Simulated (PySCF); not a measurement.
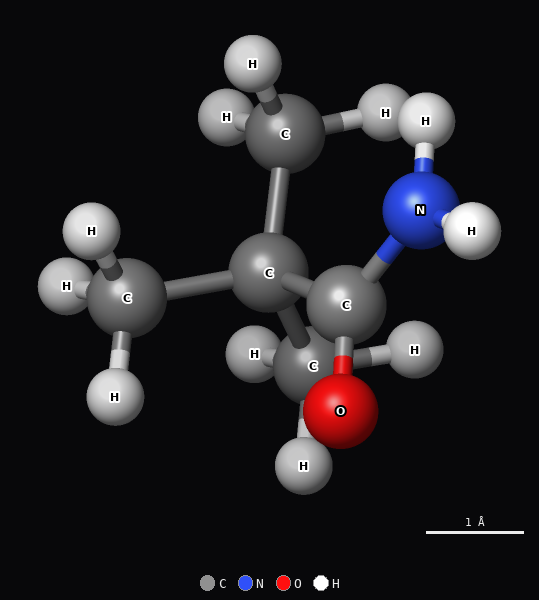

Fig. 1: The input geometry (ball-and-stick view, seen at a tilt).

**Run report: C$_{5}$H$_{11}$NO, NMR shielding calculation**

The run: NMR shielding calculation of C$_{5}$H$_{11}$NO. Method and program: GIAO wB97X-D/pcSseg-1 NMR shielding, non-relativistic, IEF-PCM chloroform (PySCF 2.14.0).

The geometry comes from this level: PBE0-D3(BJ)/def2-SVP. Figures and captions count atoms from 1; the log counts them from 0 in places.

## The input
```
{"job": {"xc": "wB97X-D", "basis": "pcSseg-1", "solvent": "chloroform", "kind": "nmr", "pop": true}, "charge": 0, "multiplicity": 1}
C      1.421260     0.442961     0.831708
C      0.077326     0.032262     0.221270
C     -0.945342     1.151641     0.409555
C     -0.421715    -1.250944     0.894292
C      0.351054    -0.320715    -1.252776
N     -0.347565     0.361535    -2.195238
O      1.158463    -1.178955    -1.549743
H      1.799471     1.372571     0.377809
H      1.314929     0.610291     1.914967
H      2.167155    -0.346228     0.664667
H     -0.612449     2.095405    -0.052325
H     -1.088744     1.352021     1.482253
H     -1.931946     0.882082    -0.001314
H     -0.546356    -1.091713     1.976824
H      0.299175    -2.064780     0.735567
H     -1.392362    -1.568100     0.481471
H     -0.167365     0.138687    -3.164979
H     -1.009607     1.086893    -1.970209
```

The first line tells a small driver script what to run in PySCF; the rest is the geometry in Å.

Run as:
```bash
OMP_NUM_THREADS=1 python <driver script> task.json out
```

## The program's output
```
coarse grid: 14400 points
cycle   1  E = -326.8239608050  dE =  1.030e+00  |g| = 8.685e-01  |ddm| = 3.521e+00
cycle   2  E = -326.7074600356  dE =  1.165e-01  |g| = 1.235e+00  |ddm| = 1.618e+00
cycle   3  E = -326.9711127981  dE = -2.637e-01  |g| = 9.088e-02  |ddm| = 9.898e-01
cycle   4  E = -326.9726357041  dE = -1.523e-03  |g| = 4.334e-02  |ddm| = 8.238e-02
cycle   5  E = -326.9730147220  dE = -3.790e-04  |g| = 7.777e-03  |ddm| = 3.229e-02
cycle   6  E = -326.9730291404  dE = -1.442e-05  |g| = 3.045e-03  |ddm| = 8.933e-03
cycle   7  E = -326.9730318153  dE = -2.675e-06  |g| = 7.128e-04  |ddm| = 4.202e-03
final grid: 137336 points
cycle   8  E = -327.0270135139  dE = -2.337e-04  |g| = 6.316e-03  |ddm| = 4.847e-02
cycle   9  E = -327.0270173634  dE = -3.849e-06  |g| = 5.887e-03  |ddm| = 1.035e-02
cycle  10  E = -327.0270239656  dE = -6.602e-06  |g| = 9.726e-04  |ddm| = 3.745e-03
cycle  11  E = -327.0270241135  dE = -1.479e-07  |g| = 6.796e-04  |ddm| = 1.124e-03
cycle  12  E = -327.0270241975  dE = -8.398e-08  |g| = 1.027e-04  |ddm| = 6.833e-04
cycle  13  E = -327.0270242002  dE = -2.695e-09  |g| = 3.962e-05  |ddm| = 1.317e-04
cycle  14  E = -327.0270242007  dE = -5.372e-10  |g| = 1.071e-05  |ddm| = 7.944e-05
```

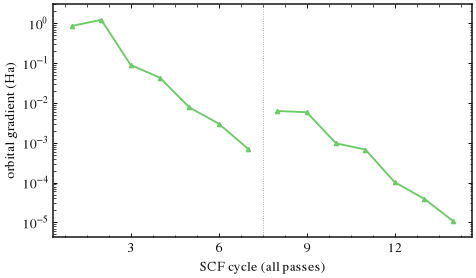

Fig. 2: Convergence of the self-consistent field: orbital gradient against the SCF cycle. The dotted line marks the change from a coarse to the final integration grid. The first 7 cycles use a coarse grid, the final grid takes over at cycle 8, and the field converges after 14 cycles in all.

```
converged SCF energy = -327.0270242007

GIAO shielding tensors (ppm)
atom      isotropic    diamagn.    paramagn.     s11        s22        s33       span
  0 C      154.948     247.349     -92.401    137.789    143.728    183.325     45.536
  1 C      145.804     246.424    -100.619    136.121    140.243    161.049     24.928
  2 C      158.519     249.251     -90.732    145.293    146.621    183.644     38.352
  3 C      154.767     247.525     -92.759    137.532    143.268    183.499     45.967
  4 C        0.259     248.314    -248.055    -83.368     -9.978     94.122    177.490
  5 N      148.396     324.124    -175.729     51.628    165.432    228.127    176.499
  6 O      -32.524     404.002    -436.526   -278.827   -170.981    352.235    631.062
  7 H       30.405      30.528      -0.122     26.484     28.164     36.568     10.084
  8 H       30.565      30.832      -0.267     27.208     28.204     36.282      9.074
  9 H       29.726      30.910      -1.184     25.632     28.432     35.114      9.482
 10 H       30.160      31.837      -1.677     26.993     27.632     35.855      8.863
 11 H       30.313      31.015      -0.703     26.446     28.402     36.090      9.643
 12 H       30.152      31.935      -1.783     26.961     27.683     35.811      8.851
 13 H       30.545      30.982      -0.436     27.203     28.161     36.271      9.068
 14 H       29.766      31.018      -1.252     25.700     28.429     35.169      9.468
 15 H       30.387      30.717      -0.330     26.464     28.169     36.528     10.064
 16 H       26.685      29.499      -2.814     22.385     22.458     35.211     12.825
 17 H       25.717      33.555      -7.838     19.245     27.336     30.570     11.326
```

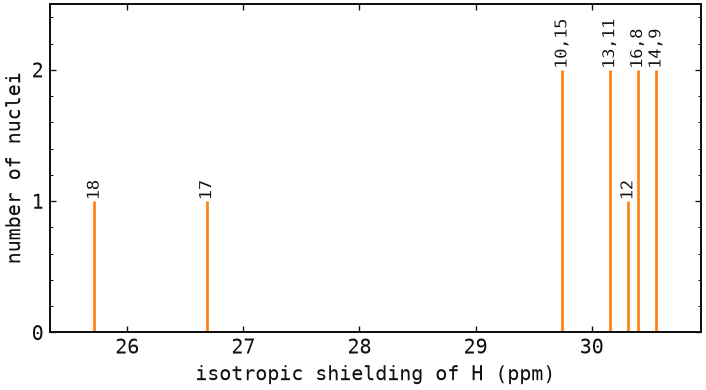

Fig. 3: Isotropic shieldings of the hydrogen nuclei in this fixed geometry, labelled by atom number; shielding grows to the right, so chemical shift grows to the left. The least shielded is H18 (25.7 ppm), the most shielded H9 (30.6 ppm).

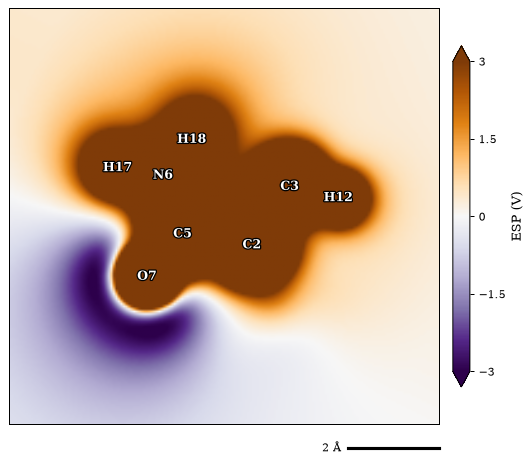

Fig. 4: Electrostatic potential on the plane of atoms C2, C3 and H12. Atoms in the plane: C, N, O and H.

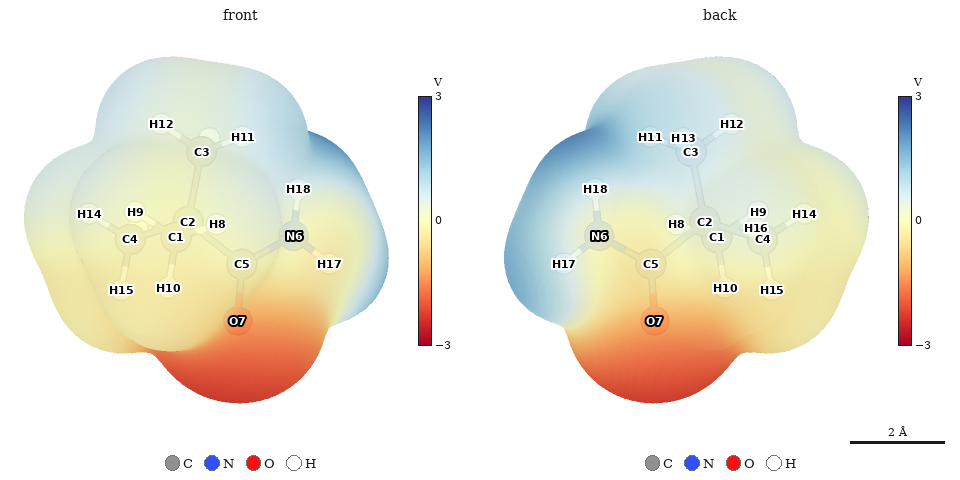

Fig. 5: The molecular electrostatic potential painted on the density surface at 0.001 e/bohr³, seen at a tilt and from behind; red is negative and blue positive. Its dipole moment is 4.60 D.

## Key numbers

```json
{"quantity": "outcome", "value": "converged"}
{"quantity": "total energy", "value": "−327.027024 hartree"}
{"quantity": "HOMO", "value": "−9.24 eV"}
{"quantity": "LUMO", "value": "2.75 eV"}
{"quantity": "dipole moment", "value": "4.60 D"}
{"quantity": "isotropic shielding, C", "value": "0.3 to 158.5 ppm"}
{"quantity": "isotropic shielding, N", "value": "148.4 ppm"}
{"quantity": "isotropic shielding, O", "value": "−32.5 ppm"}
{"quantity": "isotropic shielding, H", "value": "25.7 to 30.6 ppm"}
{"quantity": "hardware", "value": "1 CPU thread, shared host"}
{"quantity": "wall time", "value": "30 s"}
{"quantity": "peak memory", "value": "1 GiB"}
```

Hardware: one thread of Arm Neoverse V2. The machine was shared with other jobs.
